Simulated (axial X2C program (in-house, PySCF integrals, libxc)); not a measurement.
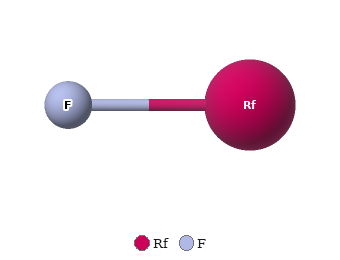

Fig. 1: The molecule at the reference distance of 1.927 Å.

Relativistic diatomic calculation for RfF

RfF, single determinant with M_S = 1/2 and |Λ| = 2. Computed at this level: PBE0, spin-free X2C-1e, Rf dyall-cv3z, F dyall-av3z (cores contracted) (axial X2C program (in-house, PySCF integrals, libxc)).

Input file:
```
{"zs": [104, 9], "q": 0, "bas": ["dyall-cv3z", "dyall-av3z"], "levels": ["PBE0", "HF", "BLYP"], "cc": true, "r0": 2.21, "thr": -1.0, "nmax": 90, "npts": 10, "nst": 2, "ntry": 6}
```

The line is the task of a batch: nuclear charges, charge, bases, the levels to run, a first guess of the distance and further settings. This report covers PBE0 without spin-orbit coupling. The log is that of the reference distance 1.927 Å.

Hardware: 1 thread of INTEL XEON PLATINUM @ 2.30GHz (Emerald Rapids), 24 GiB of memory available, shared host.

Launched within a batch (the task file carries these settings):
```bash
python <driver script> task.json out
```

The program's output:
```
spin-free X2C-1e  PBE0
basis functions 276  fitting functions 1237  grid points 5077
iter        total energy     max residual
   1     -38628.820449740     1.33e+01
   2     -38629.315459892     4.15e-02
   3     -38629.315616137     6.37e-02
   4     -38629.317464728     1.08e-02
   5     -38629.317511926     4.81e-03
   6     -38629.317572860     3.00e-03
   7     -38629.317584547     1.90e-03
   8     -38629.317587801     2.15e-04
   9     -38629.317587842     7.48e-05
  10     -38629.317587855     3.89e-05
  11     -38629.317587858     2.08e-05
  12     -38629.317587858     2.59e-06
converged
one-electron -52720.28025357  Coulomb 14460.96963791  exact exchange -153.84671863  xc functional -473.19703065  nuclear repulsion 257.03677707
```

The points of the curve:

| R (Å) | E (hartree) | dipole (D; origin at the first atom, positive when the second is positive) | highest filled (eV) | lowest empty (eV) |
| --- | --- | --- | --- | --- |
| 1.811 | −38629.309420 | −1.88 | −3.70 | −1.47 |
| 1.869 | −38629.315680 | −2.15 | −3.81 | −1.56 |
| 1.927 | −38629.317588 | −2.43 | −3.92 | −1.66 |
| 1.994 | −38629.315813 | −2.77 | −4.05 | −1.77 |
| 2.062 | −38629.310997 | −3.11 | −4.18 | −1.89 |

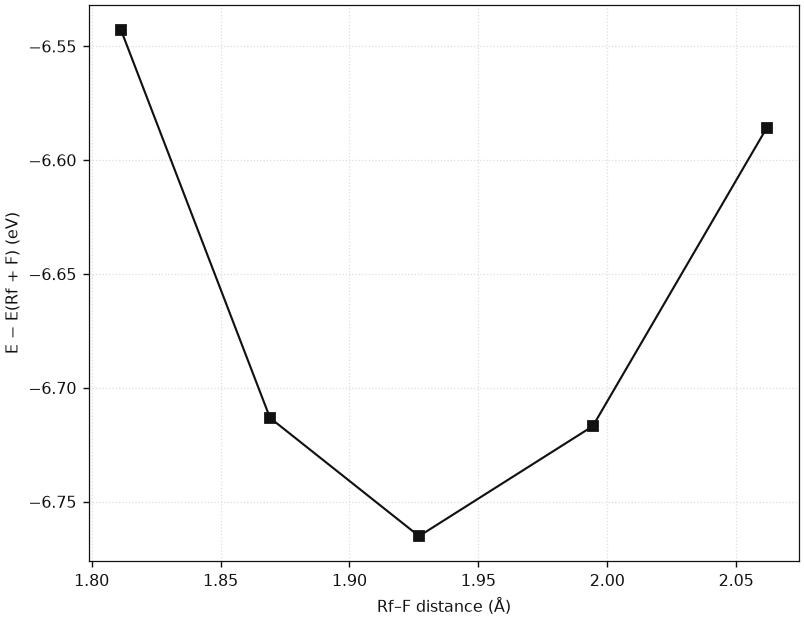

Fig. 2: Energy at 5 bond lengths, for one set of occupations held fixed; the line joins the points. A polynomial of degree 3 through 5 points gives rₑ = 1.929 Å, ωₑ = 628.1 cm⁻¹ and Bₑ = 0.2553 cm⁻¹. The minimum lies 6.77 eV below Rf + F, each computed as one determinant at the same level.

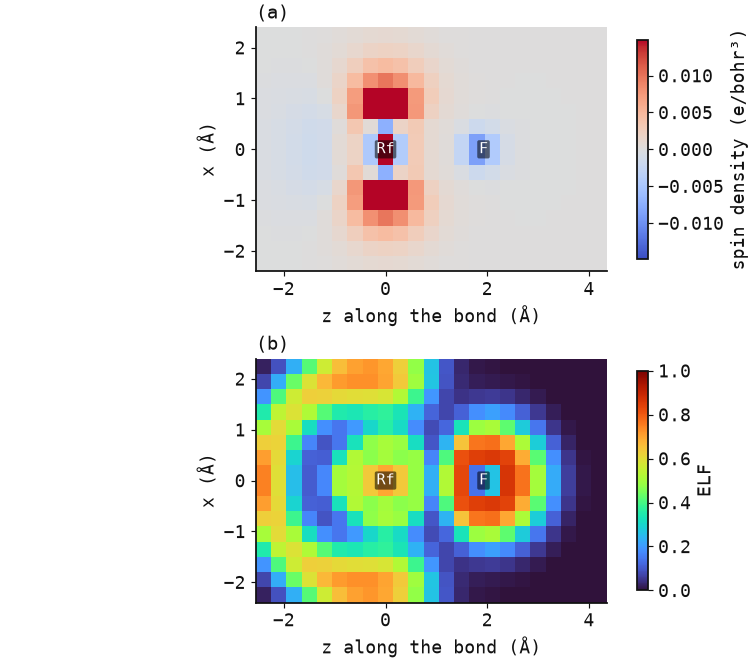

Fig. 3: (a) spin density; (b) electron localisation function, in a plane that holds the axis, at 1.93 Å, on points 0.3 Å apart (one half computed, the other mirrored); the structure near the nuclei is finer than these points.

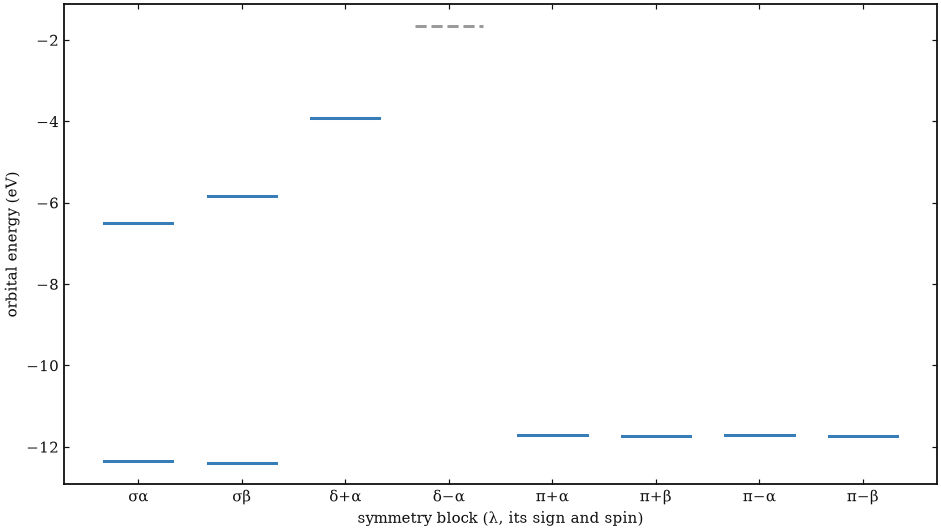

Fig. 4: Orbital energies near the frontier at 1.93 Å, filled (solid) and empty (dashed); a label such as π−α means λ = −1 and α spin. The highest filled orbital (δ+α; 99 % Rf d) lies at −3.92 eV, the lowest empty one (δ−α; 99 % Rf d) at −1.66 eV.

Summary:

- outcome: converged
- bond length rₑ: 1.929 Å
- ωₑ: 628.1 cm⁻¹
- energy at the minimum: −38629.31759 hartree
- depth below the fragments: 6.77 eV
- largest ⟨S²⟩ along the curve: 0.77
- wall time: 12 s
- peak memory: 0.76 GiB

Remarks:

Caveats: 5 of the 10 points asked for were kept.
